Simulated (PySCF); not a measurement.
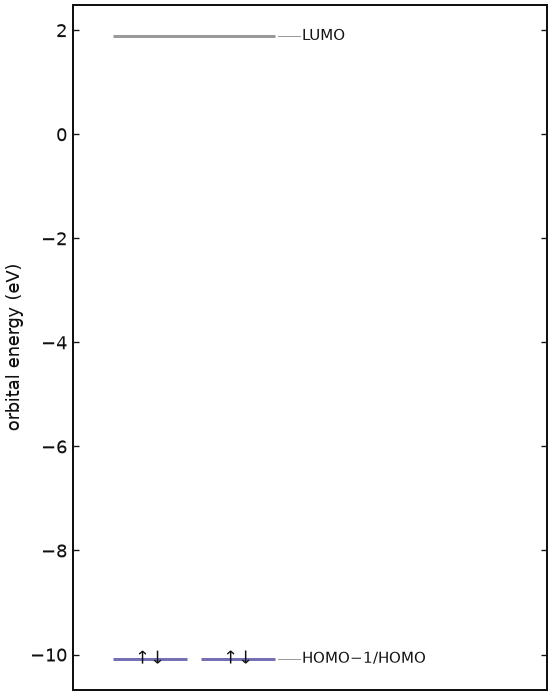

Kohn-Sham orbital energies near the frontier, ωB97X-D/def2-SVPD with PySCF 2.14.0, at a PBE0-D3(BJ)/def2-SVP geometry (no frequency check), isolated molecule; empty levels in grey, levels within 0.03 eV side by side.

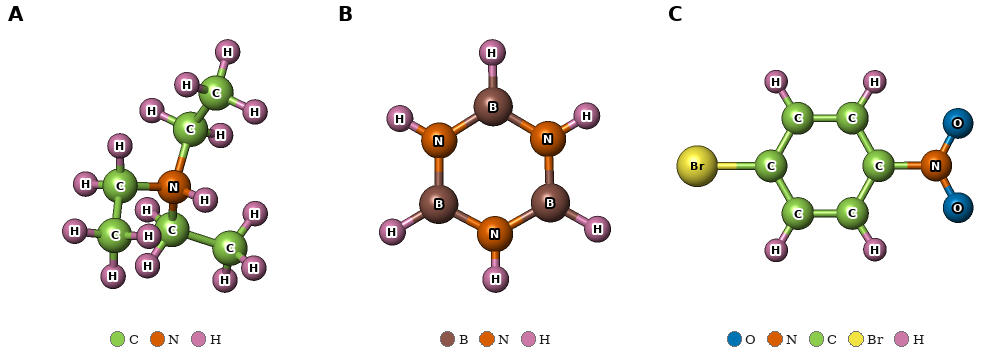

> Which molecule has this level scheme? Choose among the lettered structures. Charge and spin: A +1 singlet; B neutral singlet; C neutral singlet.

Structure B, B₃N₃H₆ (borazine), SMILES B1NBNBN1. HOMO −10.08 eV, LUMO 1.89 eV, separation 11.97 eV.

Note: empty levels above zero depend strongly on the basis.

Cost: 3 timed runs behind this (TDDFT wB97X-D/def2-SVPD; inputs of 12 to 23 atoms) took 65 s to 7.6 min of wall time each, on one thread of various Intel Xeon processors. The hosts were shared with other jobs, which can slow a run.
